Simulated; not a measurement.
```sh
dft run in.yaml --threads 2 --pin off --events-out ev --progress --plain --max-ram 4352MiB
```

```yaml
crystal:
  periodic: [false, false, false]
  atoms:
    - {symbol: B, position_ang: [-1.094676, 0.476508, 0.311750]}
    - {symbol: Si, position_ang: [0.309829, -0.026916, -0.772397]}
    - {symbol: H, position_ang: [-2.025512, 0.782692, 0.978181]}
    - {symbol: H, position_ang: [0.093344, 0.790468, 0.798066]}
basis:
  gaussian: {orbitals: def2-TZVPP}
magnetization: {spin_polarized: true, initial_magnetization: 1}
hamiltonian: {xc: pbe, dispersion: d4}
```

Describe the molecule in this file.

It has 4 atoms: 1 boron, 2 hydrogen and 1 silicon (BH₂Si). This geometry has Cs symmetry. It is an open-shell species. All atoms lie on one plane. Coordination: 1 B T-shaped.

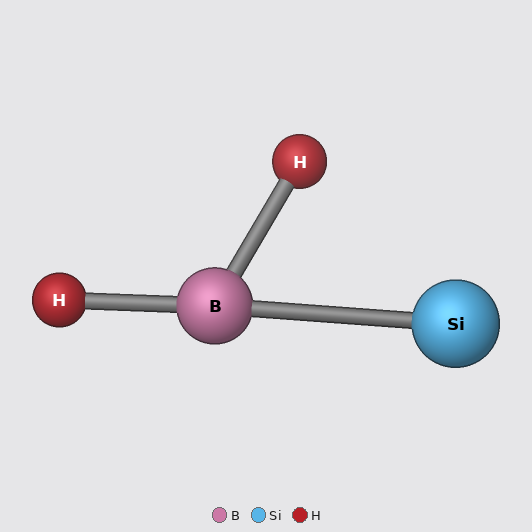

The PBE-D4/def2-TZVPP run behind this (4 atoms in its input) needed 2.5 s (wall time) on 2 threads of Arm Neoverse V1. The host was shared with other jobs. The program was a development build.
